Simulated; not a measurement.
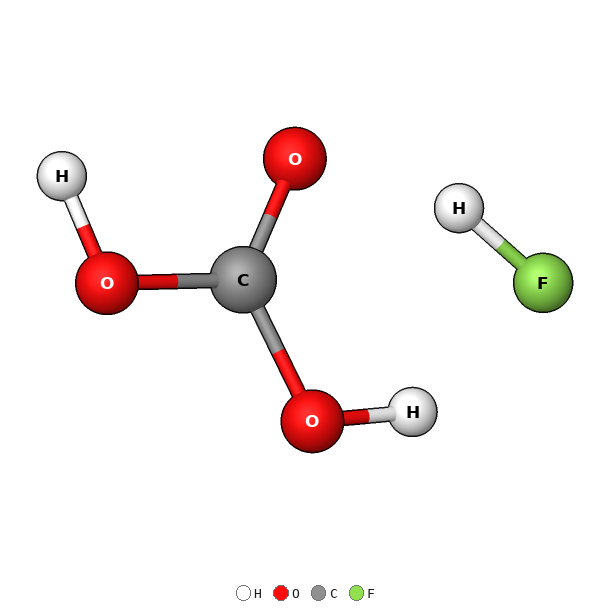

Harmonic vibrations computed with RKS PBE0-D4/def2-TZVP at a stationary point of the same level.

**Minimum or transition state?**

A minimum: no imaginary frequency, and the lowest mode lies at 102 cm⁻¹.

**How many vibrational modes are there, and where do they lie?**

18 modes: 102, 184, 276, 576, 580, 655, 728, 813, 896, 1005, 1046, 1228, 1364, 1555, 1791, 3250, 3555, 3828 cm⁻¹.

Cost: the PBE0-D4/def2-TZVP vibrational analysis behind this (8 atoms in its input) took 45 s on 4 threads of Arm Neoverse V2. The host was shared with other jobs. The program was a development build.
